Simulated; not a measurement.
**SiNHF3: a changed input and its effect**

System: SiNHF3, multiplicity 2, SMILES [NH][Si](F)(F)F.
Method of the first run: UKS SPW92/def2-TZVPP.

The geometry comes from this level: PBE0-D4/def2-TZVP. Text and figures count atoms from 1; the logs count them from 0 in places.

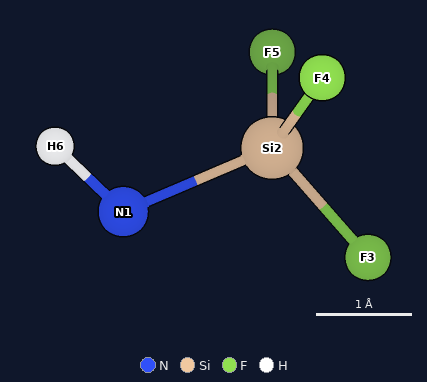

The input geometry (ball-and-stick view, seen at a tilt; atoms are numbered from 1 in the order of the input). Bond lengths as drawn: F–Si 1.57 Å, H–N 1.02 Å and N–Si 1.72 Å.

The input, the first run:
```yaml
crystal:
  periodic: [false, false, false]
  atoms:
    - {symbol: N, position_ang: [-0.974452, 0.604576, 0.713949]}
    - {symbol: Si, position_ang: [0.193574, -0.089645, -0.346116]}
    - {symbol: F, position_ang: [-0.087141, 0.387634, -1.812630]}
    - {symbol: F, position_ang: [0.123106, -1.661395, -0.330180]}
    - {symbol: F, position_ang: [1.652324, 0.359556, 0.035571]}
    - {symbol: H, position_ang: [-0.865311, 0.335374, 1.693207]}
basis:
  gaussian: {orbitals: def2-TZVPP}
magnetization: {spin_polarized: true, initial_magnetization: 1}
hamiltonian: {xc: lda}
output: {orbitals: {seedname: orbitals}}
```

Hardware: 4 CPU threads, shared host.

Output (the first run):
```
Functional definition: SPW92
  exchange = slater_x
  correlation = pw_c
970 factors; their error is unknown
mean field evaluation 1: about -17441.0611 eV, gradient 4.7e1 eV
mean field evaluation 2: about -17425.6172 eV, gradient 8.2e1 eV
mean field evaluation 4: about -17448.0566 eV, gradient 3.7e0 eV
mean field evaluation 8: about -17448.0947 eV, gradient 9.2e-2 eV
mean field evaluation 16: about -17448.0754 eV, gradient 1.5e-4 eV
mean field -17448.07541855 eV, -641.2049449014 hartree, gradient 1.1e-5 eV, S^2 0.752252; 3 other end points of the search recorded, 0 dependent functions left out
reference -17448.07544673 eV, -641.2049459370 hartree; 25, 24 occupied and 155, 156 virtual orbitals, 970 factors
Total energy: -17448.07544673 eV, -641.2049459370 hartree
```

For the second run the input was changed thus:
```diff
-hamiltonian: {xc: lda}
+hamiltonian: {xc: {name: BLYP}, dispersion: d4}
```

Predict how the results change.

The total energies belong to different models, so their difference says nothing on which is more stable or more accurate. The HOMO goes from −7.74 to −7.52 eV. The LUMO goes from −6.73 to −6.00 eV.

Output (the second run):
```
Functional definition: BLYP
  parameter beta = 0.0042
  parameter a = 0.04918
  parameter b = 0.132
  parameter c = 0.2533
  parameter d = 0.349
  exchange = b88_x(beta = beta)
  correlation = lyp_c(a = a, b = b, c = c, d = d)
970 factors; their error is unknown
mean field evaluation 1: about -17533.9275 eV, gradient 5.3e1 eV
mean field evaluation 2: about -17514.6414 eV, gradient 9.3e1 eV
mean field evaluation 4: about -17542.5006 eV, gradient 3.7e0 eV
mean field evaluation 8: about -17542.5429 eV, gradient 1.0e-1 eV
mean field evaluation 16: about -17542.5233 eV, gradient 3.0e-4 eV
mean field -17542.52332880 eV, -644.6758415841 hartree, gradient 6.5e-5 eV, S^2 0.752407; 3 other end points of the search recorded, 0 dependent functions left out
reference -17542.52359815 eV, -644.6758514825 hartree; 25, 24 occupied and 155, 156 virtual orbitals, 970 factors
Total energy: -17542.78243510 eV, -644.6853635651 hartree
```

The two runs side by side:

```tsv
quantity	the first run	the second run
outcome	converged	converged
total energy (hartree)	−641.204946	−644.685364
HOMO (eV)	−7.74	−7.52
LUMO (eV)	−6.73	−6.00
⟨S²⟩	0.752	0.752
basis functions	180	180
wall time (shared host)	2.4 s	3.4 s
```
